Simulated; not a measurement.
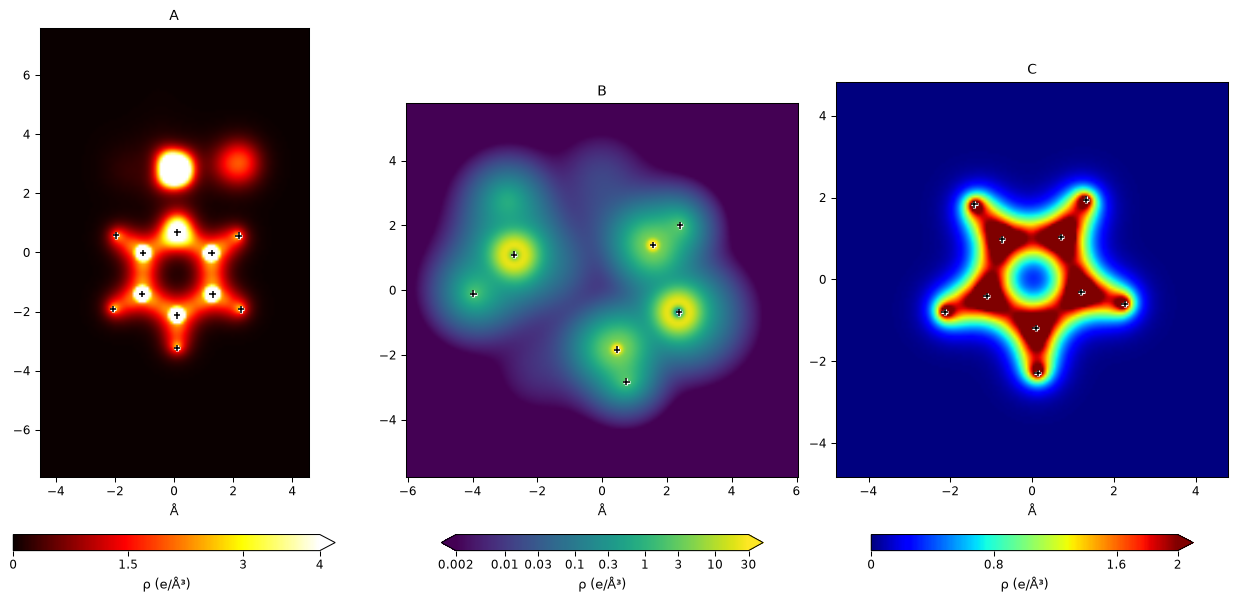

The electron density of 3 systems, each on a plane through atoms (crosses mark nuclei in the plane).

The calculation used UKS PBE0-D4/def2-TZVP.

System 1: H$_{16}$In$_{4}$N$_{4}$ (In4N4 zinc blende hole disc) (charge +1, doublet), the plane of atoms In5, N1 and H9. Geometry: r2SCAN-D4/def2-SVP; core potentials replace the inner electrons of In.

```xyz
24

N    -1.2719    1.2629   -1.1454
N     1.2796   -1.2667   -1.1443
N    -1.2700   -1.2784    1.1461
N     1.2598    1.2728    1.1435
In   -2.6985    0.0008    0.0108
In    0.0077   -2.6977   -0.0032
In   -0.0042    2.6997   -0.0091
In    2.6991    0.0129    0.0010
H    -1.8638    1.8489   -1.7473
H    -0.7306    0.7163   -1.8202
H     1.8779   -1.8605   -1.7323
H     0.7434   -0.7322   -1.8326
H    -1.8653   -1.8788    1.7304
H    -0.7353   -0.7469    1.8379
H     0.7134    0.7266    1.8143
H     1.8440    1.8625    1.7493
H    -3.4883   -0.9902   -1.1763
H    -3.4604    1.0014    1.2083
H    -0.9856   -3.4715   -1.1987
H     1.0045   -3.4732    1.1885
H     0.9916    3.4705   -1.2049
H    -0.9985    3.4844    1.1791
H     3.4714    1.0125   -1.1906
H     3.4801   -0.9760    1.1959
```

System 2: C$_{7}$H$_{5}$MoNO$_{2}$S (MoCp(CO)2(NS)) (triplet), the plane of atoms C2, C3 and H8. Geometry: PBE-D4/def2-SVP; core potentials replace the inner electrons of Mo.

```xyz
17

Mo   -0.0600   -0.0723   -0.7013
C     0.5187   -1.1069    1.4101
C    -0.8881   -0.8605    1.4187
C    -1.0951    0.5578    1.3418
C     0.1939    1.1865    1.3001
C     1.1875    0.1549    1.3064
H     1.0014   -2.0914    1.4280
H    -1.6741   -1.6241    1.4679
H    -2.0636    1.0718    1.3624
H     0.3850    2.2655    1.2510
H     2.2736    0.3071    1.2850
C     1.5037    0.3382   -1.8220
O     2.4559    0.5749   -2.4545
C    -0.9491    1.3284   -1.7712
O    -1.4757    2.1835   -2.3750
N    -0.3527   -1.7198   -1.6078
S    -0.9613   -2.4936   -2.8397
```

System 3: C$_{10}$H$_{10}$Cl$_{2}$MoN (MoCpCl2(py)) (doublet), the plane of atoms N14, C15 and C16. Geometry: r2SCAN-D4/def2-SVP; ⟨S²⟩ = 0.81, above the pure value of 0.75; core potentials replace the inner electrons of Mo.

```xyz
24

Mo    0.3856    1.4233    0.2455
C    -0.3703    0.4570    2.0368
C    -0.2325    1.8737    2.3230
C     1.1604    2.2077    2.3475
C     1.8861    1.0310    2.0555
C     0.9778   -0.0475    1.8599
H    -1.2812   -0.1406    2.0884
H    -1.0534    2.5685    2.5022
H     1.5855    3.1982    2.5084
H     2.9646    0.9778    1.9049
H     1.2509   -1.0795    1.6408
Cl    2.3747    1.4131   -1.0558
Cl   -1.3070    2.8010   -0.6108
N    -0.2671   -0.1823   -1.0524
C    -1.5477   -0.3172   -1.4742
C    -2.0082   -1.4571   -2.1209
C    -1.1307   -2.5248   -2.3410
C     0.1909   -2.3850   -1.9197
C     0.5909   -1.2026   -1.3005
H    -2.2021    0.5346   -1.2765
H    -3.0517   -1.5019   -2.4411
H    -1.4705   -3.4384   -2.8356
H     0.9267   -3.1773   -2.0773
H     1.6282   -1.0318   -1.0071
```

> Match each panel to its system.

Panel A is system 3, C$_{10}$H$_{10}$Cl$_{2}$MoN: the plane holds N, C and H. C–N (1.36 Å): ρ is about 2.4 e/Å³ halfway. Panel B is system 1, H$_{16}$In$_{4}$N$_{4}$: the plane holds N, In and H. In–N (2.23 Å): the density is about 0.5 e/Å³ at the midpoint. Panel C is system 2, C$_{7}$H$_{5}$MoNO$_{2}$S: the plane holds C and H. C–C (1.43 Å): ρ is about 2 e/Å³ halfway.

Time and hardware: 3 timed runs behind this (PBE0-D4/def2-TZVP single point; inputs of 17 to 24 atoms) needed 4.5 to 15 s of wall time each, on one NVIDIA H100 GPU, with 2 threads of AMD EPYC 7R13. Launch command of the longest: `dft run in.yaml --threads 2 --pin off --events-out ev --progress --plain --max-ram 32768MiB --backend cuda --devices 0, --max-vram 18GiB`. The hosts and some GPUs were shared with other jobs. The program was a development build.
